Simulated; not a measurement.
**Band-structure calculation of Sb**

- system: Sb (Fd-3m, 6 atoms in the cell)
- method: DFT PBE, scalar-relativistic, plane waves, PAW, no spin polarisation

The structure was made by a generator, so it may or may not be a known phase. Figures and captions count atoms from 1; the log counts them from 0 in places.

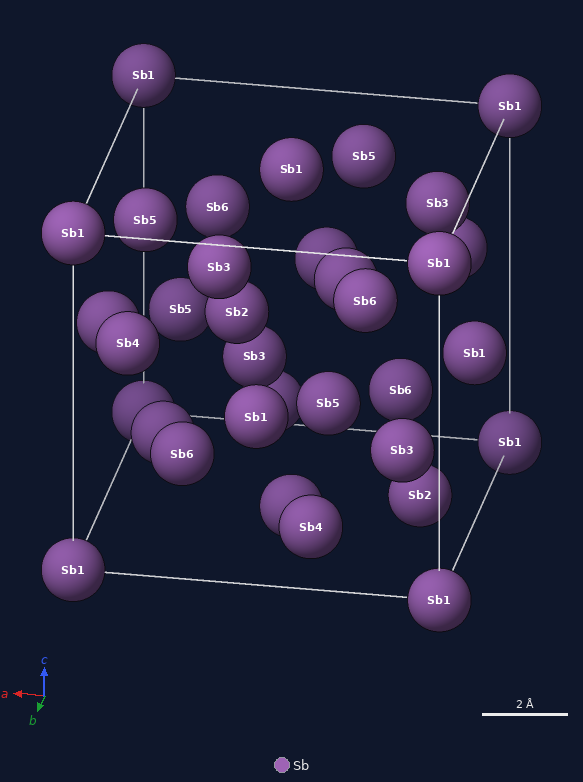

The input geometry (spheres-only view of the cell 4 times as large as that of the calculation, set on its symmetry axes, seen at an oblique angle; atoms are numbered from 1 in the order of the input). An atom can appear more than once, as a periodic image.

## Input file
```yaml
crystal:
  lattice:
    - [0.0, 4.4226258567, 4.4226258567]
    - [4.4226258567, 0.0, 4.4226258567]
    - [4.4226258567, 4.4226258567, 0.0]
  atoms:
    - { symbol: Sb, position: [0.0, 0.0, 0.0] }
    - { symbol: Sb, position: [0.625, 0.625, 0.625] }
    - { symbol: Sb, position: [0.125, 0.625, 0.625] }
    - { symbol: Sb, position: [0.625, 0.625, 0.125] }
    - { symbol: Sb, position: [0.625, 0.125, 0.625] }
    - { symbol: Sb, position: [0.25, 0.25, 0.25] }
basis:
  ecutwfc: 420
kpoints:
  mp_grid: { grid: [8, 8, 8] }
  band_path:
    path:
      - [[0.0, 0.0, 0.0], [0.5, 0.0, 0.5], [0.625, 0.25, 0.625]]
      - [[0.375, 0.375, 0.75], [0.0, 0.0, 0.0], [0.5, 0.5, 0.5], [0.5, 0.25, 0.75], [0.5, 0.0, 0.5]]
    npoints: 14
hamiltonian:
  xc: pbe
scf:
  occupations: { method: gaussian, width: 0.1 }
  n_extra_bands: 15
output:
  forces: true
  stress: true
  eigenvalues: true
  populations: true
  dos: { projected: true, de: 0.02, nscf_kmesh: { grid: [10, 10, 10] } }
  bader: true
  write_density: true
  write_potential: true
  elf: true
  volumetric_format: npy
```

Hardware: 1 thread of Arm Neoverse N1, 54 GiB of memory available, shared host.

Command:
```bash
dft run input.yaml --threads 1 --pin off --max-ram 2560MiB --backend cpu --events-out ev --progress --plain --runs-dir out
```

## Output
```
scf.n_extra_bands = 15 over 45 filled bands (N_el = 90.0): the run solves 60 bands
Engine: dft, aarch64-unknown-linux-gnu
Pseudopotentials: kind: paw
Pseudopotential: Sb, paw, valence charge 15, recommended cutoff 420 eV (normal), Sb.paw
Functional definition: PBE
  parameter kappa = 0.804
  parameter beta = 0.06672455060314922
  exchange = pbe_x(kappa = kappa, mu = beta*pi^2/3)
  correlation = pbe_c(beta = beta)
Crystal: 6 atoms, lattice volume = 173.010 Å³
Basis set: ecut = 420 eV, 3383 PW (Γ), exchange–correlation on 90×90×90 points (8 copies of the dense FFT grid, shifted against one another)
Bands: 60, of which v1, the nominal top of the filled ones, is band 45 counted from 1 (44 counted from 0)
Symmetry: 48 space group operations
Space group: Fd-3m (ITA 227), of the structure as read, at distance tolerance 5.6e-5 Å
k-points: 29 of 512
Non-local potential: Sb, projectors of the file, l = 0: 2, l = 1: 2, l = 2: 2, l = 3: 2
PAW form: soft (Blöchl's): semilocal exchange-correlation on the pseudo side does not see the compensation charge
PAW one-centre angular grid: Sb, 590 points (default); XC on 64 Gauss nodes
Initial density: superposition of atomic densities (neutral atoms: chi_scale 0, normalization atom), corrected by the library's trained network
Initial wavefunctions: pseudopotential atomic-orbital guess
Functional: x = pbe(κ = 0.804, μ = 0.2195149727645171), c = pbe(β = 0.06672455060314922)
SCF iter   1: F=—  HF=-38904.162545 eV  |F-HF|=—  |Δ(HF+E_count)|=         —  Δρ=1.55e-3  dr2=1.53e-2  ethr=1.77e-3  ⟨swp⟩=11.2  Hψ=8551  notcnv=0  defer=42
preconditioner: auto → Kerker (q_TF=auto, 2.447 Å⁻¹)  [metal: Δε(μ)=0.026 eV  Ē_g=9.150 eV  σ=0.100 eV  W_gap=0.14  n_scr=50 (ndim 8)  ℏωp=15.5 eV  f_vac=0.000  D(μ)=5.58/eV (n_scr^D=50)]
SCF iter   2: F=—  HF=-38904.159550 eV  |F-HF|=—  |Δ(HF+E_count)|=   2.99e-3  Δρ=1.00e-3  dr2=6.46e-3  ethr=1.70e-5  ⟨swp⟩=2.0  Hψ=2611  notcnv=0  defer=54
SCF iter   3: F=—  HF=-38904.158882 eV  |F-HF|=—  |Δ(HF+E_count)|=   6.67e-4  Δρ=3.62e-4  dr2=2.33e-4  ethr=7.18e-6  ⟨swp⟩=2.0  Hψ=1887  notcnv=0  defer=54
SCF iter   4: F=—  HF=-38904.158784 eV  |F-HF|=—  |Δ(HF+E_count)|=   9.90e-5  Δρ=1.69e-4  dr2=4.23e-5  ethr=2.59e-7  ⟨swp⟩=2.0  Hψ=2281  notcnv=0  defer=54
SCF iter   5: F=—  HF=-38904.158814 eV  |F-HF|=—  |Δ(HF+E_count)|=   3.06e-5  Δρ=3.46e-5  dr2=2.45e-6  ethr=4.70e-8  ⟨swp⟩=2.0  Hψ=2846  notcnv=0  defer=54
SCF iter   6: F=—  HF=-38904.158814 eV  |F-HF|=—  |Δ(HF+E_count)|=   1.79e-7  Δρ=1.09e-5  dr2=3.09e-7  ethr=2.73e-9  ⟨swp⟩=3.0  Hψ=2920  notcnv=0  defer=54
SCF iter   7: F=-38904.158814 eV  HF=-38904.158814 eV  |F-HF|=1.73e-9  |Δ(HF+E_count)|=   8.84e-8  Δρ=2.58e-6  dr2=1.25e-8  ethr=1.11e-10  ⟨swp⟩=16.1  Hψ=12251  notcnv=0
SCF 1 converged in 7 iterations: F = -38904.158814 eV  dr2 = 1.25e-8
  greatest PAW one-centre occupation: 0.996 electrons in one spin orbital (limit 2), on the Sb atom at site 2 (counted from 0), in its partial waves of l = 2
NSCF: frozen V_eff on 86 k-points
NSCF: frozen V_eff on 47 k-points
SCF converged after 7 iterations
Free energy (F): -38904.158814 eV
Harris-Foulkes:  -38904.158814 eV  (|F-HF|=1.73e-9)
Internal energy: -38904.132079 eV  (E = F + TS)
E sigma→0 (E₀):  -38904.145446 eV
Entropy (-TS):   -0.026735 eV (-4.456 meV/atom)
Fermi energy:    10.578891 eV
--- Per-component energies (eV) ---
  E_band       = -960.763973
  E_kinetic    = 1236.387115
  E_local      = -9121.135227  (includes V_loc(G=0)·N_el)
  E_nonlocal   = 2167.978717
  E_hartree    = 4143.260821
  E_xc         = -829.302388
  E_vxc        = -575.430443  (∫ρ·V_xc dr)
  E_paw        = -27445.685601  (= ΣΔE_a)
  E_vpaw       = -2955.078779  (= ΣTr[D̂ρ^β])
  E_aug_tail   = -0.000009  (compensation charges beyond the density's cutoff)
  E_ewald      = -9055.635507
  E_smearing   = -0.026735  (= −TS)
  E_closure    = -0.000000  (closes the sum)
  Σ components = -38904.158814   (vs F -38904.158814, Δ=0.00e0)
--- Forces (eV/Å), atoms counted from 1 ---
  atom   1  Sb     0.00000000    -0.00000000     0.00000000
  atom   2  Sb     0.00000000    -0.00000000     0.00000000
  atom   3  Sb     0.00000000    -0.00000000    -0.00000000
  atom   4  Sb     0.00000000    -0.00000000     0.00000000
  atom   5  Sb     0.00000000     0.00000000    -0.00000000
  atom   6  Sb    -0.00000000     0.00000000     0.00000000
  max |Σ_I F_I| component: 1.16e-18 eV/Å
--- Stress (GPa, compression-positive) ---
       -0.038499      -0.000000       0.000000
        0.000000      -0.038499       0.000000
       -0.000000       0.000000      -0.038499
  P = ⅓ Tr σ = -0.0385 GPa (-0.385 kbar)
--- Band table (eV; the first three rows and the last of 29) ---
  k-point 0: bands = ["-18.8613", "-18.8228", "-18.8228", "-18.8205", "-18.8205", "-18.8205", "-18.7454", "-18.7454", "-18.7454", "-18.7108", "-18.7108", "-18.7108", "-18.7093", "-18.7093", "-18.6936", "-18.6936", "-18.6936", "-18.6465", "-18.6465", "-18.6465", "-18.6456", "-18.6456", "-18.6447", "-18.6447", "-18.6447", "-18.6378", "-18.6378", "-18.6378", "-18.6366", "-18.6366", "-2.1570", "1.9352", "2.4674", "2.5871", "2.5871", "2.5871", "4.3527", "5.9454", "5.9454", "5.9454", "7.9447", "7.9447", "8.4247", "8.4247", "8.4247", "12.2228", "12.2228", "12.2228", "13.8848", "13.8848", "13.8848", "15.8988", "16.4234", "16.4234", "16.4234", "17.3697", "17.3697", "17.3697", "17.9309", "17.9309"]
  k-point 1: bands = ["-18.8574", "-18.8216", "-18.8216", "-18.8189", "-18.8153", "-18.8153", "-18.7456", "-18.7444", "-18.7444", "-18.7123", "-18.7123", "-18.7109", "-18.7094", "-18.7094", "-18.6988", "-18.6943", "-18.6943", "-18.6523", "-18.6523", "-18.6465", "-18.6455", "-18.6452", "-18.6452", "-18.6447", "-18.6447", "-18.6378", "-18.6378", "-18.6372", "-18.6367", "-18.6367", "-2.0762", "1.7738", "2.0422", "2.5496", "2.5496", "2.6295", "4.6751", "6.0512", "6.0512", "6.3064", "7.5449", "7.5449", "8.7647", "9.0669", "9.0669", "11.6058", "12.0851", "12.0851", "13.4292", "13.4292", "13.9097", "15.6788", "16.2223", "16.2223", "16.3005", "17.6319", "17.6319", "17.8823", "18.4524", "18.4524"]
  k-point 2: bands = ["-18.8483", "-18.8204", "-18.8204", "-18.8123", "-18.7983", "-18.7983", "-18.7461", "-18.7415", "-18.7415", "-18.7172", "-18.7172", "-18.7138", "-18.7109", "-18.7090", "-18.7090", "-18.6972", "-18.6972", "-18.6670", "-18.6670", "-18.6465", "-18.6461", "-18.6461", "-18.6460", "-18.6430", "-18.6430", "-18.6386", "-18.6386", "-18.6369", "-18.6360", "-18.6360", "-1.8399", "0.9804", "1.9205", "2.4666", "2.4666", "2.5152", "5.1629", "6.1805", "6.1805", "7.3693", "7.4378", "7.4378", "9.5671", "10.0185", "10.0185", "10.5228", "11.3507", "11.3507", "13.0586", "13.0586", "13.9721", "14.1210", "15.7364", "15.7364", "16.7479", "17.8317", "17.8317", "17.8960", "18.1519", "18.1519"]
  k-point 28: bands = ["-18.8052", "-18.8052", "-18.8027", "-18.8027", "-18.7571", "-18.7571", "-18.7504", "-18.7504", "-18.7332", "-18.7332", "-18.7321", "-18.7321", "-18.7199", "-18.7199", "-18.7101", "-18.7101", "-18.6971", "-18.6971", "-18.6833", "-18.6833", "-18.6465", "-18.6465", "-18.6424", "-18.6424", "-18.6410", "-18.6410", "-18.6387", "-18.6387", "-18.6360", "-18.6360", "-0.4447", "-0.4447", "0.9797", "0.9797", "2.7540", "2.7540", "6.3316", "6.3316", "8.4707", "8.4707", "8.9012", "8.9012", "9.0706", "9.0706", "10.3570", "10.3570", "12.0838", "12.0838", "12.1364", "12.1364", "12.4232", "12.4232", "13.0970", "13.0970", "16.4583", "16.4583", "16.5709", "16.5709", "18.3140", "18.3140"]
--- Löwdin populations: 6 sites ---
  site symbol       q [e]
     0     Sb     15.0121
     1     Sb     14.9026
     2     Sb     14.9026
     3     Sb     14.9026
     4     Sb     14.9026
     5     Sb     15.0121
  spilling = 0.004060 (of n_electrons = 90.000000)
--- Bader charges: 6 sites ---
  site symbol  charge [e]  shift [e]
     0     Sb     -0.0060     0.0000
     1     Sb      0.0030     0.0000
     2     Sb      0.0030     0.0000
     3     Sb      0.0030     0.0000
     4     Sb      0.0030     0.0000
     5     Sb     -0.0060     0.0000
  estimated error of the sums over rays = 4.3e-4 e
```

## File bader_charges.tsv
```
# site	symbol	x_ang	y_ang	z_ang	partial_charge_e	electrons	volume_ang3	relative_density_drop	shared_charge_e	partial_wave_shift_e
# quadrature_error_electrons = 4.3e-4
0	Sb	0.0000	0.0000	0.0000	-0.00601	51.00601	32.38	-	-0.00601	0.00000
1	Sb	5.5283	5.5283	5.5283	0.00299	50.99701	27.06	-	0.00299	0.00000
2	Sb	5.5283	3.3170	3.3170	0.00300	50.99700	27.06	-	0.00300	0.00000
3	Sb	3.3170	3.3170	5.5283	0.00300	50.99700	27.06	-	0.00300	0.00000
4	Sb	3.3170	5.5283	3.3170	0.00300	50.99700	27.06	-	0.00300	0.00000
5	Sb	2.2113	2.2113	2.2113	-0.00598	51.00598	32.38	-	-0.00598	0.00000
```

## File populations.tsv
```
# site	symbol	l	j	q
# orbitals = lowdin
# n_electrons = 90.000000
# spilling = 0.004060
0	Sb	0_5S	-	1.960862
0	Sb	1_5P	-	3.051662
0	Sb	2_4D	-	9.999527
1	Sb	0_5S	-	1.879821
1	Sb	1_5P	-	3.024643
1	Sb	2_4D	-	9.998157
2	Sb	0_5S	-	1.879821
2	Sb	1_5P	-	3.024643
2	Sb	2_4D	-	9.998157
3	Sb	0_5S	-	1.879821
3	Sb	1_5P	-	3.024643
3	Sb	2_4D	-	9.998157
4	Sb	0_5S	-	1.879821
4	Sb	1_5P	-	3.024643
4	Sb	2_4D	-	9.998157
5	Sb	0_5S	-	1.960862
5	Sb	1_5P	-	3.051662
5	Sb	2_4D	-	9.999527
```

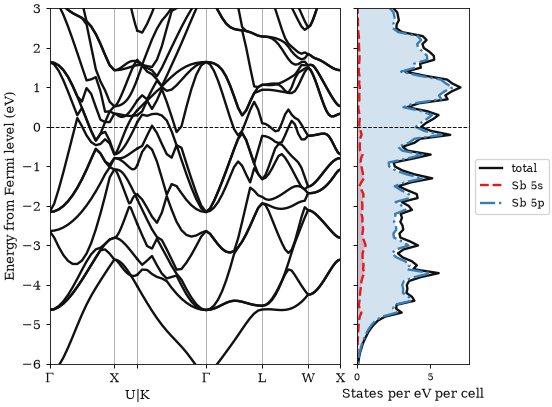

Band structure along Γ–X–U|K–Γ–L–W–X and density of states (projected on Löwdin-orthogonalised atomic shells), with energies from the Fermi level. Bands cross the Fermi level: a metal at this level of theory.

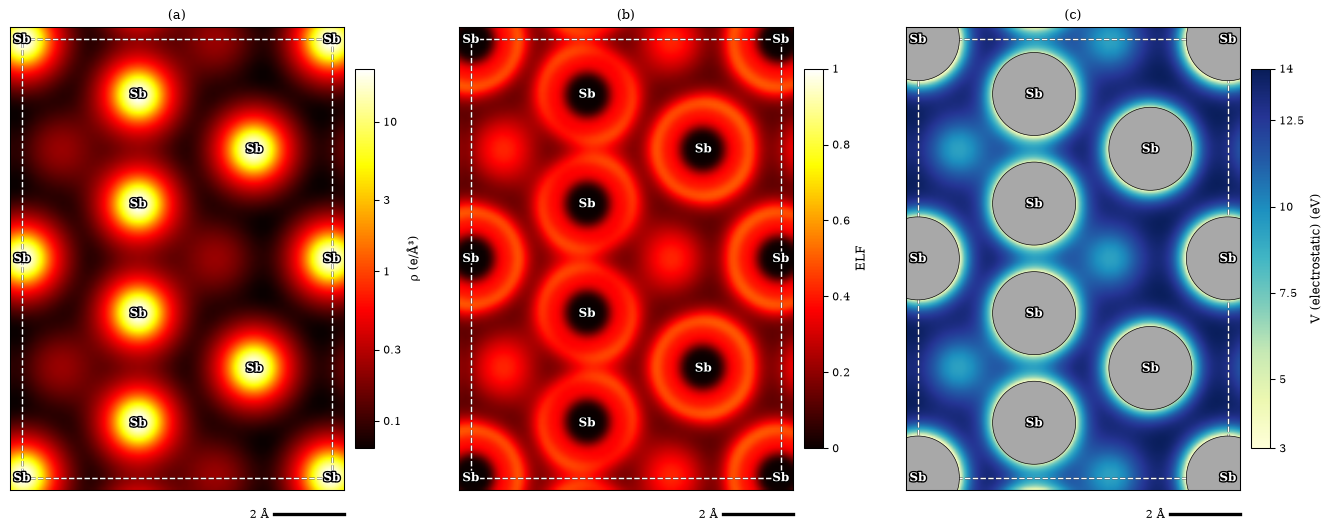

(a) valence pseudo-density; (b) ELF; (c) electrostatic potential energy of an electron on the (011) plane of the conventional cell. Grey discs, where drawn, cover atomic cores. Atoms in the plane: Sb. Sb–Sb (3.13 Å): ρ is about 0.23 e/Å³ halfway; the ELF is about 0.40 at the midpoint, which marks metallic bonding. Away from the nuclei the density in this plane falls to 0.07 e/Å³ at its lowest. Outside the cores the potential energy rises away from the atoms and is highest about 2.2 Å from the nearest atoms; outside the discs it spans about 10 eV, and its zero is arbitrary. In a PAW calculation such maps are meaningful between the atoms, not at the nuclei.

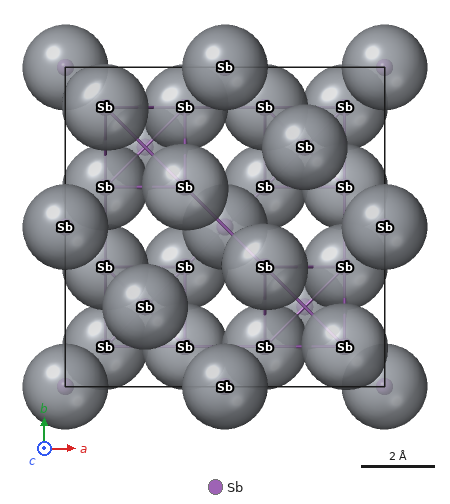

Isosurface of the valence pseudo-density at 0.3 e/Å³ (grey), seen along the c axis. Sticks mark near contacts. The outline is the cell set on symmetry axes. At this value the density breaks into separate islands; it holds about 80 % of the electrons treated as valence (semicore included). It is pinched off along the Sb–Sb (3.13 Å) contacts. On the grid the lowest density along these lines, outside the cores, is 0.23 e/Å³ (Sb–Sb, 3.13 Å).

## Summary

| quantity | value |
| --- | --- |
| outcome | converged |
| space group (tolerance 0.01 Å) | Fd-3m (227) |
| electrons treated | 90 |
| free energy | −38904.1588 eV |
| Fermi energy | 10.579 eV |
| gap on the k-point mesh | none (metallic) |
| pressure | −0.04 GPa |
| largest force (length of the vector) | under 0.001 eV/Å |
| wall time | 2.5 min |
| peak memory | 0.72 GiB |
